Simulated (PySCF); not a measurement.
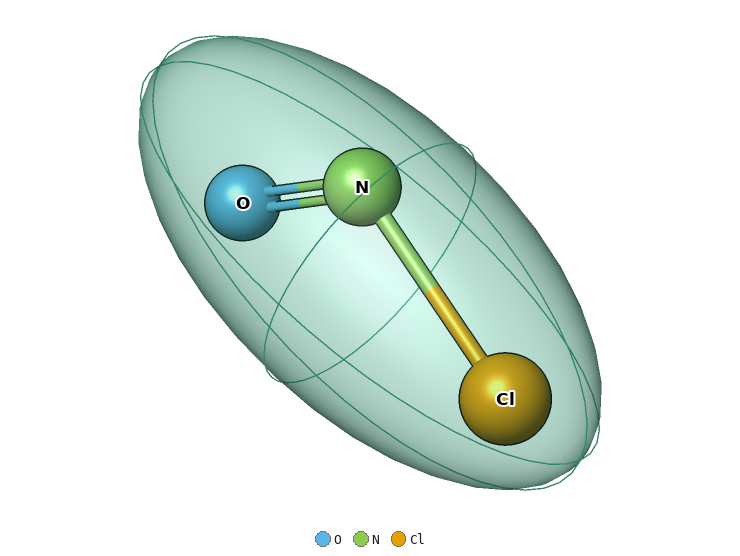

The ellipsoid shows the static dipole polarisability: its half-axes are proportional to the principal values. The computed structure is the end point of a GFN2-xTB optimisation. No frequency run is at hand to confirm it as a minimum. Level of theory: ωB97X-D/def2-SVPD (PySCF 2.14.0).

### Give the principal values, the mean and the anisotropy.

Principal values 21.1, 23.6, 46.4 bohr³; mean 30.4 bohr³ (4.50 Å³); anisotropy 24.1 bohr³, so the longest axis is 2.20 times the shortest.

Timing: the TDDFT wB97X-D/def2-SVPD run behind this (3 atoms in its input) took 2.2 s on one thread (processor not recorded).
